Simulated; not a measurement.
# Zone-centre vibrations of PbS

A single layer of PbS with a square cell, 2.8 Å from its lowest to its highest nuclei, a = 4.168 Å in the plane. Zone-centre modes computed with PBEsol by linear response. Each line is drawn with a width of 10 cm⁻¹, chosen for the plot; the lines are those of transverse modes.

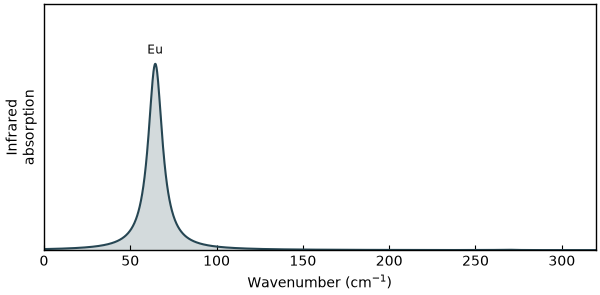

Of the 12 modes at the zone centre three are acoustic. The other 9 lie at six frequencies. Only the Eu mode at 64.5 cm⁻¹ shows in the infrared spectrum.

Measured cost: 2.4 min on 8 threads of Arm Neoverse N1, shared host (DFPT phonons, PBEsol, PbS, 4 atoms, k-mesh 8×8×1, cutoff 420 eV).
